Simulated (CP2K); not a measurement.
**C2H3AlF− (SMILES C#[C][AlH2-][F]), step by step**

Aim: a structure relaxation (singlet C2H3AlF−, GFN1-xTB), then energy and gradient (triplet C2H3AlF−, GFN1-xTB), then a geometry optimisation (triplet C2H3AlF−, GFN1-xTB), then energy and forces (singlet C2H3AlF−, GFN1-xTB) of C2H3AlF. 

The results are computed with CP2K 2026.2.

2 further runs of the same task are left out: 1 that didn't finish, 1 set aside as unsound or not needed.

## (1) Starting point

The species is C2H3AlF− (7 atoms), meant as a singlet with charge -1. As SMILES, `C#[C][AlH2-][F]`. The shape comes from GFN2-xTB, which is rough for such elements, and wasn't checked as a minimum. The run starts from this shape.

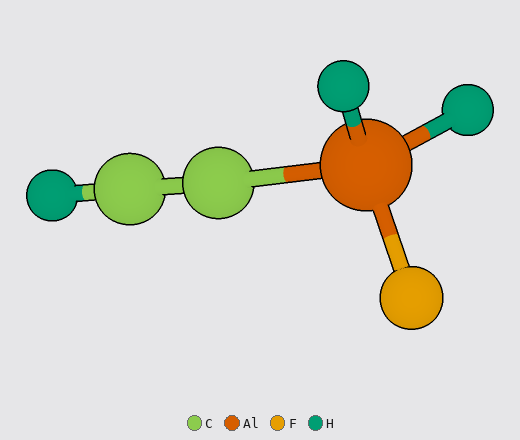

Viewed from a chosen angle; carbon green, aluminium orange, fluorine amber, hydrogen teal.

## (2) A geometry optimisation at GFN1-xTB (run 1)

The input, molecule.pdb:

```
HETATM    1 C    MOL A   1       0.770  -1.521   1.237  1.00  0.00           C
HETATM    2 C    MOL A   1       0.317  -0.662   0.515  1.00  0.00           C
HETATM    3 Al   MOL A   1      -0.388   0.830  -0.644  1.00  0.00          AL
HETATM    4 F    MOL A   1      -1.581   0.220  -1.681  1.00  0.00           F
HETATM    5 H    MOL A   1       1.161  -2.282   1.866  1.00  0.00           H
HETATM    6 H    MOL A   1      -1.062   1.973   0.259  1.00  0.00           H
HETATM    7 H    MOL A   1       0.784   1.442  -1.552  1.00  0.00           H
END
```

The input, qs.inp:

```
&GLOBAL
   PROJECT_NAME qs
   RUN_TYPE GEO_OPT
   PRINT_LEVEL LOW
&END GLOBAL
&FORCE_EVAL
   METHOD Quickstep
   &DFT
      CHARGE -1
      # Quickstep
      &QS
         METHOD XTB
         EPS_DEFAULT 1.0E-10
         &XTB
            GFN_TYPE TBLITE
            &TBLITE
               METHOD GFN1
            &END TBLITE
            CHECK_ATOMIC_CHARGES F
         &END XTB
      &END QS
      # no periodic images
      &POISSON
         PERIODIC NONE
         POISSON_SOLVER ANALYTIC
      &END POISSON
      &SCF
         SCF_GUESS ATOMIC
         EPS_SCF 1.0E-07
         MAX_SCF 150
         ADDED_MOS 2
         &DIAGONALIZATION
            ALGORITHM STANDARD
         &END DIAGONALIZATION
         &MIXING
            METHOD DIRECT_P_MIXING
            ALPHA 0.4
         &END MIXING
         &SMEAR ON
            METHOD FERMI_DIRAC
            ELECTRONIC_TEMPERATURE [K] 300
         &END SMEAR
      &END SCF
      # extra output
      &PRINT
         &MOMENTS
            PERIODIC F
            REFERENCE COM
            MAX_MOMENT 1
         &END MOMENTS
         &MULLIKEN OFF
         &END MULLIKEN
         &HIRSHFELD OFF
         &END HIRSHFELD
      &END PRINT
   &END DFT
   # structure
   &SUBSYS
      &CELL
         ABC 14.7 16.3 15.5
         PERIODIC NONE
      &END CELL
      &TOPOLOGY
         COORD_FILE_NAME molecule.pdb
         COORD_FILE_FORMAT PDB
         CONN_FILE_FORMAT OFF
         &CENTER_COORDINATES
         &END CENTER_COORDINATES
      &END TOPOLOGY
   &END SUBSYS
&END FORCE_EVAL
# ionic moves
&MOTION
   &GEO_OPT
      OPTIMIZER BFGS
      MAX_ITER 100
      MAX_FORCE 4.5E-04
      RMS_FORCE 3.0E-04
   &END GEO_OPT
   &PRINT
      &TRAJECTORY
         &EACH
            GEO_OPT 1
         &END EACH
      &END TRAJECTORY
      &FORCES ON
         &EACH
            GEO_OPT 1
         &END EACH
      &END FORCES
      &RESTART OFF
      &END RESTART
      &RESTART_HISTORY OFF
      &END RESTART_HISTORY
   &END PRINT
&END MOTION
```

Started as:

```sh
OMP_NUM_THREADS=1 cp2k.psmp qs.inp > qs.out
```

What it wrote:

```text
CP2K| version string:                                       CP2K version 2026.2
[...]
 GLOBAL| Method name                                                        CP2K
[...]
 GLOBAL| Run type                                                        GEO_OPT
[...]
                             - Atoms:                                          7
[...]
                             - Spherical basis functions:                     27
[...]
 Number of electrons:                                                         22
[...]
  *** SCF run converged in    11 steps ***
[...]
 ENERGY| Total FORCE_EVAL ( QS ) energy [hartree]            -12.523772927794798
[...]
 OPT| Step number                                                              0
[...]
 OPT| Total energy [hartree]                                      -12.5237729278
[...]
 OPT| Step number                                                              4
[...]
 OPT| Total energy [hartree]                                      -12.5252312776
[...]
 OPT| Step number                                                              5
[...]
 OPT| Total energy [hartree]                                      -12.5252335497
[...]
 ***                    GEOMETRY OPTIMIZATION COMPLETED                      ***
[...]
  *** SCF run converged in     1 steps ***
[...]
  Fermi energy:                                                -0.04199655679816
[...]
 TB_DIPOLE| Moment [Debye]          0.71161029      -0.90444107       0.99195033
 TB_DIPOLE| Derivative [a.u.]       0.00000000       0.00000000       0.00000000
 ENERGY| Total FORCE_EVAL ( QS ) energy [hartree]            -12.525233549745362
[...]
```

Wall time 1 s (1 thread of Intel Xeon Platinum 8375C at 2.90GHz (Ice Lake), shared host); peak memory 0.19 GiB.

The path in brief:

| step | energy from the first frame kept (eV) | largest force (eV/Å) |
| --- | --- | --- |
| 1 | 0.0000 | 0.5489 |
| 2 | -0.0121 | 0.1919 |
| 3 | -0.0133 | 0.1395 |
| 4 | -0.0143 | 0.0366 |
| 5 | -0.0144 | 0.0207 |
| 6 | -0.0144 | 0.0207 |

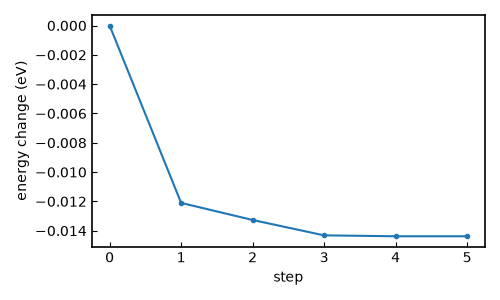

Energy along the run.

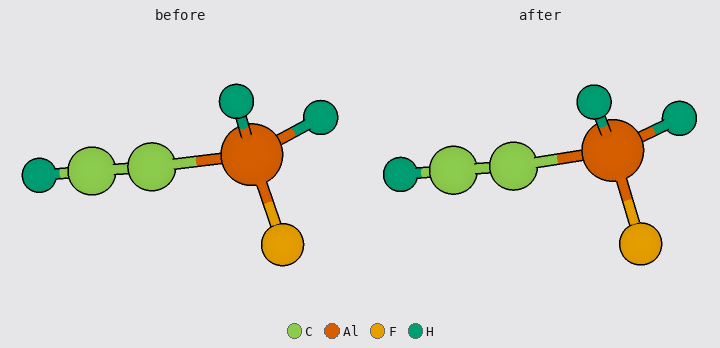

Before and after, at one scale.

After the run. Bond lengths: C1–C2 1.213 Å, C2–Al3 2.004 Å, Al3–F4 1.728 Å, C1–H5 1.067 Å, Al3–H6 1.564 Å, Al3–H7 1.564 Å. Angles: C1–C2–Al3 175.6°, C2–Al3–F4 105.2°, C2–C1–H5 179.4°, C2–Al3–H6 109.6°, C2–Al3–H7 109.7°, F4–Al3–H6 107.2°, F4–Al3–H7 107.2°, H6–Al3–H7 117.3°.

## (3) The triplet: energy and gradient at GFN1-xTB (run 2)

The input, molecule.pdb:

```
HETATM    1 C    MOL A   1       8.317   6.804   8.875  1.00  0.00           C
HETATM    2 C    MOL A   1       7.861   7.665   8.151  1.00  0.00           C
HETATM    3 Al   MOL A   1       7.200   9.186   7.027  1.00  0.00          AL
HETATM    4 F    MOL A   1       5.994   8.497   5.999  1.00  0.00           F
HETATM    5 H    MOL A   1       8.712   6.040   9.507  1.00  0.00           H
HETATM    6 H    MOL A   1       6.484  10.239   7.937  1.00  0.00           H
HETATM    7 H    MOL A   1       8.354   9.700   6.105  1.00  0.00           H
END
```

The input, job.inp:

```
&GLOBAL
   PROJECT_NAME job
   RUN_TYPE ENERGY_FORCE
   PRINT_LEVEL MEDIUM
&END GLOBAL
&FORCE_EVAL
   METHOD QS
   &DFT
      CHARGE -1
      MULTIPLICITY 3
      LSD T
      &QS
         METHOD XTB
         EPS_DEFAULT 1.0E-10
         &XTB
            GFN_TYPE TBLITE
            &TBLITE
               METHOD GFN1
            &END TBLITE
            CHECK_ATOMIC_CHARGES F
         &END XTB
      &END QS
      &POISSON
         PERIODIC NONE
         POISSON_SOLVER ANALYTIC
      &END POISSON
      &SCF
         SCF_GUESS ATOMIC
         EPS_SCF 1.0E-07
         MAX_SCF 150
         ADDED_MOS 4
         &DIAGONALIZATION
            ALGORITHM STANDARD
         &END DIAGONALIZATION
         &MIXING
            METHOD DIRECT_P_MIXING
            ALPHA 0.4
         &END MIXING
         &SMEAR ON
            METHOD FERMI_DIRAC
            ELECTRONIC_TEMPERATURE [K] 300
         &END SMEAR
      &END SCF
      &PRINT
         &MOMENTS
            PERIODIC F
            REFERENCE COM
            MAX_MOMENT 1
         &END MOMENTS
         &MO ON
            ENERGIES T
            OCCUPATION_NUMBERS T
            NDIGITS 6
            &EACH
               QS_SCF 0
            &END EACH
            ADD_LAST NUMERIC
         &END MO
         &HIRSHFELD OFF
         &END HIRSHFELD
      &END PRINT
   &END DFT
   &SUBSYS
      &CELL
         ABC [angstrom] 14.7 16.2 15.5
         PERIODIC NONE
      &END CELL
      &TOPOLOGY
         COORD_FILE_NAME molecule.pdb
         COORD_FILE_FORMAT PDB
         CONN_FILE_FORMAT OFF
         &CENTER_COORDINATES
         &END CENTER_COORDINATES
      &END TOPOLOGY
   &END SUBSYS
   &PRINT
      &FORCES ON
      &END FORCES
   &END PRINT
&END FORCE_EVAL
```

Started as:

```sh
OMP_NUM_THREADS=1 cp2k.psmp -i job.inp -o job.out
```

What it wrote:

```text
CP2K| version string:                                       CP2K version 2026.2
[...]
 GLOBAL| Method name                                                        CP2K
[...]
 GLOBAL| Run type                                                   ENERGY_FORCE
[...]
                             - Atoms:                                          7
[...]
                             - Spherical basis functions:                     27
[...]
 Number of electrons:                                                         12
[...]
  *** SCF run converged in    16 steps ***
[...]
  Fermi energy:                                                -0.19984371489564
[...]
 TB_DIPOLE| Moment [Debye]          0.71364680      -0.90589030       0.99051199
 TB_DIPOLE| Derivative [a.u.]       0.00000000       0.00000000       0.00000000
[...]
 ENERGY| Total FORCE_EVAL ( QS ) energy [hartree]            -12.525232786485041
 FORCES| Atomic forces [hartree/bohr]
 FORCES|   Atom     x               y               z               |f|
 FORCES|      1 -3.10356412E-04  7.99880146E-04 -5.76365478E-04   1.03359882E-03
 FORCES|      2  3.87938798E-04 -7.34707935E-04  6.55125610E-04   1.05805568E-03
 FORCES|      3  1.20455055E-04  2.87662244E-04  2.85296151E-04   4.22673491E-04
 FORCES|      4 -2.91248704E-04 -1.39764964E-04 -2.73394809E-04   4.23207720E-04
 FORCES|      5  4.91629846E-05 -2.92649470E-04  1.25853658E-04   3.22335004E-04
 FORCES|      6  1.04798427E-04 -2.59972573E-05 -2.00976697E-04   2.28145130E-04
 FORCES|      7 -6.07501484E-05  1.05577238E-04 -1.55384361E-05   1.22794856E-04
 FORCES| Sum    -8.35377774E-17  6.24635977E-17 -1.69643759E-17
 FORCES| Total atomic force                                       1.05679001E-16
[...]
```

Wall time 0.91 s (1 thread of Intel Xeon Platinum 8375C at 2.90GHz (Ice Lake), shared host); peak memory 0.19 GiB.

## (4) The triplet: a geometry optimisation at GFN1-xTB (run 3)

molecule.pdb is that of step 3.

The input, molecule.inp:

```
&FORCE_EVAL
   METHOD QUICKSTEP
   &DFT
      CHARGE -1
      MULTIPLICITY 3
      UNRESTRICTED_KOHN_SHAM T
      &QS
         METHOD XTB
         EPS_DEFAULT 1.0E-10
         &XTB
            GFN_TYPE TBLITE
            &TBLITE
               METHOD GFN1
            &END TBLITE
            CHECK_ATOMIC_CHARGES F
         &END XTB
      &END QS
      &POISSON
         PERIODIC NONE
         POISSON_SOLVER ANALYTIC
      &END POISSON
      &SCF
         SCF_GUESS ATOMIC
         EPS_SCF 1.0E-07
         MAX_SCF 150
         ADDED_MOS 4
         &DIAGONALIZATION
            ALGORITHM STANDARD
         &END DIAGONALIZATION
         &MIXING
            METHOD DIRECT_P_MIXING
            ALPHA 0.4
         &END MIXING
         &SMEAR ON
            METHOD FERMI_DIRAC
            ELECTRONIC_TEMPERATURE [K] 300
         &END SMEAR
      &END SCF
      &PRINT
         &MOMENTS
            PERIODIC F
            REFERENCE COM
            MAX_MOMENT 1
         &END MOMENTS
         &MULLIKEN OFF
         &END MULLIKEN
         &HIRSHFELD OFF
         &END HIRSHFELD
      &END PRINT
   &END DFT
   # structure
   &SUBSYS
      # vacuum box
      &CELL
         ABC 14.7 16.2 15.5
         PERIODIC NONE
      &END CELL
      &TOPOLOGY
         COORD_FILE_NAME molecule.pdb
         COORD_FILE_FORMAT PDB
         CONN_FILE_FORMAT OFF
         &CENTER_COORDINATES
         &END CENTER_COORDINATES
      &END TOPOLOGY
   &END SUBSYS
&END FORCE_EVAL

&MOTION
   &GEO_OPT
      OPTIMIZER BFGS
      MAX_ITER 100
      MAX_FORCE 4.5E-04
      RMS_FORCE 3.0E-04
   &END GEO_OPT
   &PRINT
      &TRAJECTORY
         &EACH
            GEO_OPT 1
         &END EACH
      &END TRAJECTORY
      &FORCES ON
         &EACH
            GEO_OPT 1
         &END EACH
      &END FORCES
      &RESTART OFF
      &END RESTART
      &RESTART_HISTORY OFF
      &END RESTART_HISTORY
   &END PRINT
&END MOTION

&GLOBAL
   PROJECT molecule
   RUN_TYPE GEO_OPT
   PRINT_LEVEL LOW
&END GLOBAL
```

Started as:

```sh
OMP_NUM_THREADS=1 cp2k.psmp -i molecule.inp -o molecule.out
```

What it wrote:

```text
CP2K| version string:                                       CP2K version 2026.2
[...]
 GLOBAL| Method name                                                        CP2K
[...]
 GLOBAL| Run type                                                        GEO_OPT
[...]
                             - Atoms:                                          7
[...]
                             - Spherical basis functions:                     27
[...]
 Number of electrons:                                                         12
[...]
  *** SCF run converged in    16 steps ***
[...]
 ENERGY| Total FORCE_EVAL ( QS ) energy [hartree]            -12.525232786485041
[...]
 OPT| Step number                                                              0
[...]
 OPT| Total energy [hartree]                                      -12.5252327865
[...]
 OPT| Step number                                                              1
[...]
 OPT| Total energy [hartree]                                      -12.5252342961
[...]
 ***                    GEOMETRY OPTIMIZATION COMPLETED                      ***
[...]
  *** SCF run converged in     2 steps ***
[...]
  Fermi energy:                                                -0.19940115925120
[...]
 TB_DIPOLE| Moment [Debye]          0.71370419      -0.90681380       0.99318420
 TB_DIPOLE| Derivative [a.u.]       0.00000000       0.00000000       0.00000000
 ENERGY| Total FORCE_EVAL ( QS ) energy [hartree]            -12.525234296115203
[...]
```

It took 0.95 s on 1 thread of Intel Xeon Platinum 8375C at 2.90GHz (Ice Lake), shared host; peak memory 0.19 GiB.

## (5) Energy and gradient at GFN1-xTB (run 4)

The input, molecule.pdb:

```
HETATM    1 C    MOL A   1       8.314   6.765   8.872  1.00  0.00           C
HETATM    2 C    MOL A   1       7.858   7.625   8.149  1.00  0.00           C
HETATM    3 Al   MOL A   1       7.197   9.146   7.024  1.00  0.00          AL
HETATM    4 F    MOL A   1       5.991   8.458   5.996  1.00  0.00           F
HETATM    5 H    MOL A   1       8.709   6.000   9.504  1.00  0.00           H
HETATM    6 H    MOL A   1       6.481  10.200   7.933  1.00  0.00           H
HETATM    7 H    MOL A   1       8.351   9.661   6.102  1.00  0.00           H
END
```

The input, run.inp:

```
&GLOBAL
    PROJECT_NAME run
    RUN_TYPE ENERGY_FORCE
    PRINT_LEVEL MEDIUM
&END GLOBAL
&FORCE_EVAL
    METHOD QUICKSTEP
    &DFT
        CHARGE -1
        &QS
            METHOD XTB
            EPS_DEFAULT 1.0E-10
            &XTB
                GFN_TYPE TBLITE
                &TBLITE
                    METHOD GFN1
                &END TBLITE
                CHECK_ATOMIC_CHARGES F
            &END XTB
        &END QS
        &POISSON
            PERIODIC NONE
            POISSON_SOLVER ANALYTIC
        &END POISSON
        &SCF
            SCF_GUESS ATOMIC
            EPS_SCF 1.0E-07
            MAX_SCF 150
            ADDED_MOS 2
            &DIAGONALIZATION
                ALGORITHM STANDARD
            &END DIAGONALIZATION
            &MIXING
                METHOD DIRECT_P_MIXING
                ALPHA 0.4
            &END MIXING
            &SMEAR ON
                METHOD FERMI_DIRAC
                ELECTRONIC_TEMPERATURE [K] 300
            &END SMEAR
        &END SCF
        &PRINT
            &MOMENTS
                PERIODIC F
                REFERENCE COM
                MAX_MOMENT 1
            &END MOMENTS
            &MO ON
                ENERGIES T
                OCCUPATION_NUMBERS T
                NDIGITS 6
                &EACH
                    QS_SCF 0
                &END EACH
                ADD_LAST NUMERIC
            &END MO
            &HIRSHFELD OFF
            &END HIRSHFELD
        &END PRINT
    &END DFT
    &SUBSYS
        &CELL
            ABC 14.7 16.2 15.5
            PERIODIC NONE
        &END CELL
        &TOPOLOGY
            COORD_FILE_NAME molecule.pdb
            COORD_FILE_FORMAT PDB
            CONN_FILE_FORMAT OFF
            &CENTER_COORDINATES
            &END CENTER_COORDINATES
        &END TOPOLOGY
    &END SUBSYS
    &PRINT
        &FORCES ON
        &END FORCES
    &END PRINT
&END FORCE_EVAL
```

Started as:

```sh
OMP_NUM_THREADS=1 cp2k.psmp -i run.inp -o run.out
```

What it wrote:

```text
CP2K| version string:                                       CP2K version 2026.2
[...]
 GLOBAL| Method name                                                        CP2K
[...]
 GLOBAL| Run type                                                   ENERGY_FORCE
[...]
                             - Atoms:                                          7
[...]
                             - Spherical basis functions:                     27
[...]
 Number of electrons:                                                         22
[...]
  *** SCF run converged in    11 steps ***
[...]
  Fermi energy:                                                -0.04171797872793
[...]
 TB_DIPOLE| Moment [Debye]          0.71291166      -0.90977282       0.99116288
 TB_DIPOLE| Derivative [a.u.]       0.00000000       0.00000000       0.00000000
[...]
 ENERGY| Total FORCE_EVAL ( QS ) energy [hartree]            -12.525231990760657
 FORCES| Atomic forces [hartree/bohr]
 FORCES|   Atom     x               y               z               |f|
 FORCES|      1  8.09922743E-04 -1.41108672E-03  1.24121030E-03   2.04639771E-03
 FORCES|      2 -6.12657350E-04  1.21230314E-03 -9.86152632E-04   1.67854846E-03
 FORCES|      3  2.07074241E-04  3.60964756E-04  3.48080143E-04   5.42526573E-04
 FORCES|      4 -3.35529129E-04 -2.09359929E-04 -3.20046012E-04   5.08764018E-04
 FORCES|      5 -1.03520098E-04  4.73344409E-05 -1.29805374E-04   1.72645287E-04
 FORCES|      6  1.04592026E-04 -4.55444243E-05 -1.64596416E-04   2.00264242E-04
 FORCES|      7 -6.98824327E-05  4.53887395E-05  1.13099889E-05   8.40928530E-05
 FORCES| Sum    -9.50574255E-17 -5.03137571E-17  8.35547180E-17
 FORCES| Total atomic force                                       1.36193903E-16
[...]
```

Wall time 0.89 s (1 thread of Intel Xeon Platinum 8375C at 2.90GHz (Ice Lake), shared host); peak memory 0.19 GiB.

## (6) Summary of results

```
                                 quantity                                   value
 run 1, GFN1-xTB: total energy at the end                            -12.52523 Eh
             run 4, GFN1-xTB: HOMO energy                                -6.27 eV
             run 4, GFN1-xTB: LUMO energy                                -0.22 eV
           run 4, GFN1-xTB: HOMO–LUMO gap                                 6.05 eV
run 4, GFN1-xTB: largest force on an atom                              0.105 eV/Å
                           triplet, run 2  no result (the spin typed was ignored)
                           triplet, run 3  no result (the spin typed was ignored)
```

In words: The optimisation (run 1, GFN1-xTB) took 5 steps and changed the energy by -0.040 eV. 2 of the 4 runs ended normally but are set aside, since settings or state are in doubt.
